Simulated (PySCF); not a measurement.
**C4H7NO3Si: NMR shielding calculation**

The run: NMR shielding calculation of C4H7NO3Si, SMILES C=C(NC=O)C(=O)O[SiH3]. Method and program: GIAO PBE0/pcSseg-1 NMR shielding, non-relativistic, gas phase (PySCF 2.14.0).

The geometry comes from this level: GFN2-xTB. Figures and captions count atoms from 1; the log counts them from 0 in places.

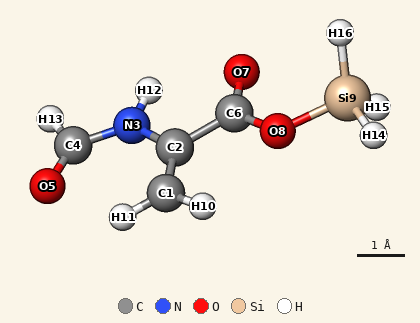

*The input geometry (ball-and-stick view, seen at a tilt; atoms are numbered from 1 in the order of the input).*

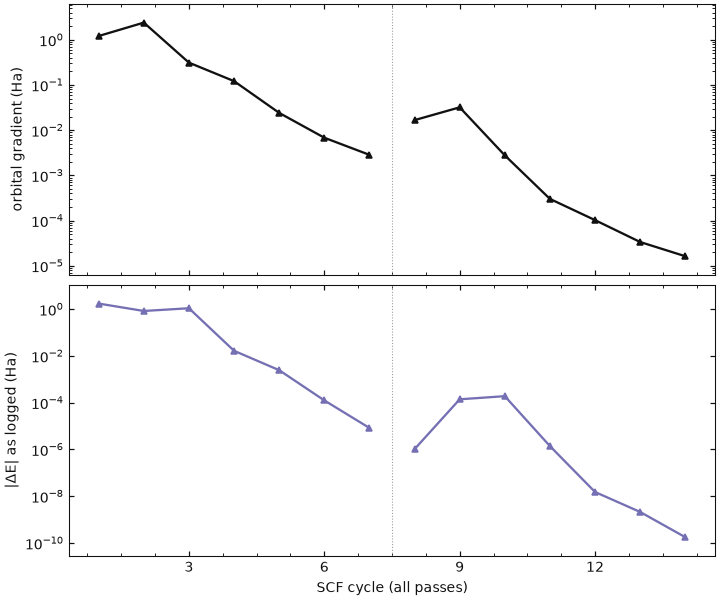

*Convergence of the self-consistent field: orbital gradient and size of the energy change against the SCF cycle. The dotted line marks the change from a coarse to the final integration grid.*

The first 7 cycles use a coarse grid, the final grid takes over at cycle 8, and the field converges after 14 cycles in all.

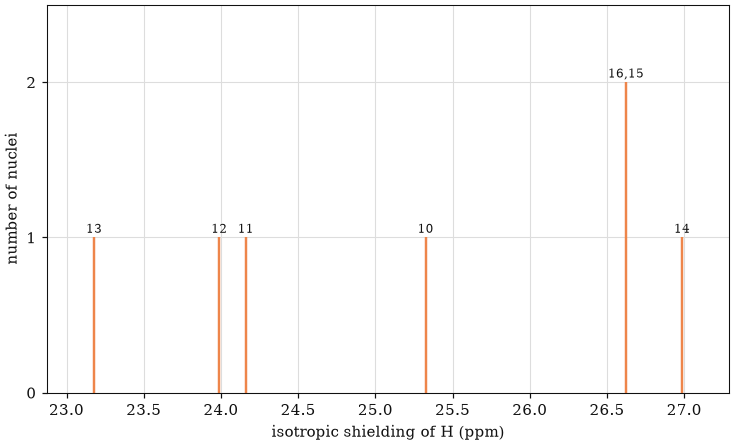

*Isotropic shieldings of the hydrogen nuclei in this fixed geometry, labelled by atom number; shielding grows to the right, so chemical shift grows to the left.*

The least shielded is H13 (23.2 ppm), the most shielded H14 (27.0 ppm).

These pictures come from the run below.

Input
```
{"job": {"kind": "nmr", "xc": "PBE0", "basis": "pcSseg-1", "pop": false}, "charge": 0, "multiplicity": 1}
C     -0.592932    -0.312908    -1.517265
C     -0.666515    -0.125544    -0.198372
N     -1.828285    -0.139370     0.573743
C     -3.099295    -0.342738     0.150099
O     -3.453770    -0.549658    -0.980157
C      0.533717     0.131822     0.645438
O      0.449146     0.299948     1.842038
O      1.677019     0.162208    -0.001053
Si     3.129072     0.438912     0.777128
H      0.362187    -0.280495    -2.009344
H     -1.472800    -0.497086    -2.105974
H     -1.643084     0.027033     1.558207
H     -3.808249    -0.295658     0.997942
H      3.982534     0.357002    -0.398173
H      3.080522     1.756796     1.397696
H      3.343133    -0.621319     1.754011
```

The first line tells a small driver script what to run in PySCF; the rest is the geometry in Å.

Run as:
```bash
OMP_NUM_THREADS=1 python <driver script> task.json out
```

The program's output
```
coarse grid: 14632 points
cycle   1  E = -725.5733139804  dE =  1.736e+00  |g| = 1.213e+00  |ddm| = 3.791e+00
cycle   2  E = -724.7357634386  dE =  8.376e-01  |g| = 2.402e+00  |ddm| = 2.781e+00
cycle   3  E = -725.8318111533  dE = -1.096e+00  |g| = 3.126e-01  |ddm| = 2.122e+00
cycle   4  E = -725.8484137017  dE = -1.660e-02  |g| = 1.219e-01  |ddm| = 2.899e-01
cycle   5  E = -725.8508733642  dE = -2.460e-03  |g| = 2.420e-02  |ddm| = 8.143e-02
cycle   6  E = -725.8509989922  dE = -1.256e-04  |g| = 6.832e-03  |ddm| = 2.484e-02
cycle   7  E = -725.8510073094  dE = -8.317e-06  |g| = 2.858e-03  |ddm| = 6.455e-03
final grid: 138984 points
cycle   8  E = -725.9312302840  dE = -1.033e-06  |g| = 1.674e-02  |ddm| = 3.212e-02
cycle   9  E = -725.9310903872  dE =  1.399e-04  |g| = 3.211e-02  |ddm| = 3.307e-02
cycle  10  E = -725.9312804595  dE = -1.901e-04  |g| = 2.781e-03  |ddm| = 2.269e-02
cycle  11  E = -725.9312818514  dE = -1.392e-06  |g| = 3.028e-04  |ddm| = 2.053e-03
cycle  12  E = -725.9312818666  dE = -1.516e-08  |g| = 1.028e-04  |ddm| = 2.818e-04
cycle  13  E = -725.9312818687  dE = -2.122e-09  |g| = 3.370e-05  |ddm| = 1.064e-04
cycle  14  E = -725.9312818688  dE = -1.767e-10  |g| = 1.634e-05  |ddm| = 3.399e-05
converged SCF energy = -725.9312818688

GIAO shielding tensors (ppm)
atom      isotropic    diamagn.    paramagn.     s11        s22        s33       span
  0 C       68.096     256.622    -188.526    -37.700     67.408    174.579    212.279
  1 C       50.090     255.922    -205.832    -52.030     73.440    128.860    180.890
  2 N      110.664     332.177    -221.513    -17.304    171.339    177.956    195.260
  3 C       26.424     240.869    -214.445    -71.225     59.396     91.102    162.327
  4 O     -120.833     401.335    -522.168   -478.272   -229.812    345.583    823.855
  5 C       15.352     252.677    -237.325    -76.693     46.963     75.786    152.479
  6 O      -71.746     404.032    -475.778   -312.255   -218.363    315.380    627.634
  7 O      171.839     400.681    -228.843     21.221    230.842    263.453    242.232
  8 Si     385.109     880.072    -494.963    355.018    358.737    441.571     86.553
  9 H       25.325      33.069      -7.743     23.147     23.310     29.518      6.371
 10 H       24.161      31.214      -7.053     20.285     23.976     28.222      7.937
 11 H       23.989      36.289     -12.300     18.253     25.368     28.346     10.093
 12 H       23.178      24.039      -0.860     18.429     23.861     27.245      8.816
 13 H       26.985      29.320      -2.334     23.261     25.904     31.792      8.531
 14 H       26.624      29.033      -2.409     23.335     25.113     31.424      8.090
 15 H       26.622      28.998      -2.376     23.333     25.113     31.419      8.085
```

Key numbers

```tsv
quantity	value
outcome	converged
total energy	−725.931282 hartree
HOMO	−7.23 eV
LUMO	−1.65 eV
dipole moment	3.08 D
isotropic shielding, C	15.4 to 68.1 ppm
isotropic shielding, N	110.7 ppm
isotropic shielding, O	−120.8 to 171.8 ppm
isotropic shielding, Si	385.1 ppm
isotropic shielding, H	23.2 to 27.0 ppm
hardware	1 CPU thread, shared host
wall time	25 s
peak memory	0.8 GiB
```

Hardware used: one thread of Intel Xeon Platinum 8581C. The machine was shared with other jobs.
